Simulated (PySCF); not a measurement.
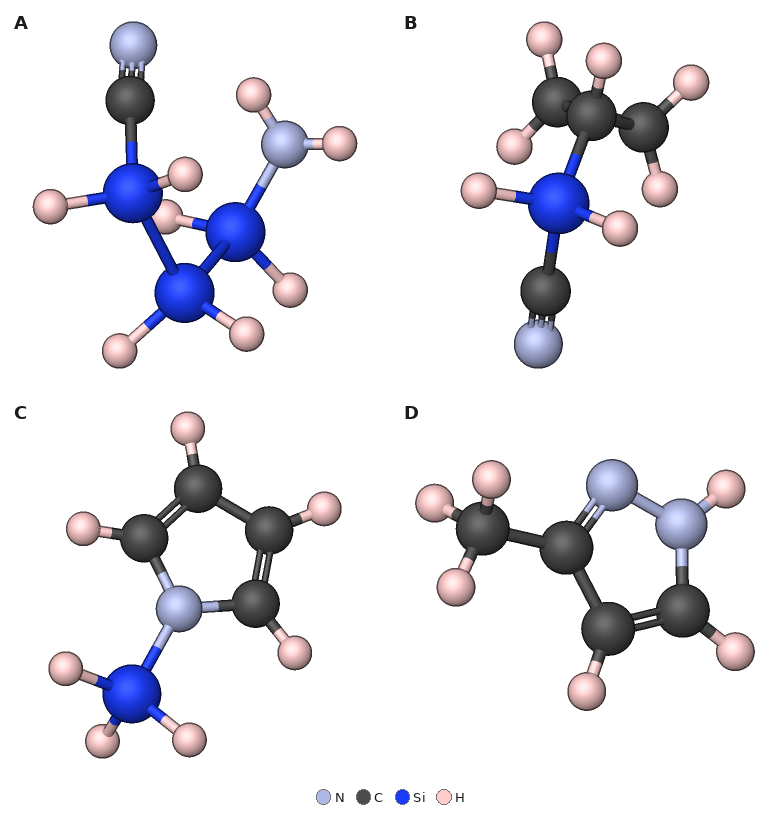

The picture comes from a calculation with PySCF.

```xyz
13
charge 0, multiplicity 1
N     2.4909    1.8368   -0.1885
C     1.9920    0.8049   -0.3667
Si    1.1381   -0.8352   -0.6190
C    -0.5657   -0.6727    0.0981
C    -1.3508    0.6112   -0.0391
C    -0.8319    0.2061    1.2985
H     1.1400   -1.0938   -2.0867
H     1.9735   -1.8602    0.0683
H    -1.1566   -1.5951    0.0486
H    -0.8751    1.4631   -0.5348
H    -2.4228    0.5229   -0.2333
H    -0.0004    0.7800    1.7189
H    -1.5399   -0.1669    2.0429
```

### Which panel shows the molecule in this file?

B. The file holds C4H7NSi, `N#C[SiH2]C1CC1`.

Time and hardware: 4 timed runs behind this (inputs of 12 to 14 atoms) took 24 s to 1.7 min of wall time each, on one thread (processor not recorded).
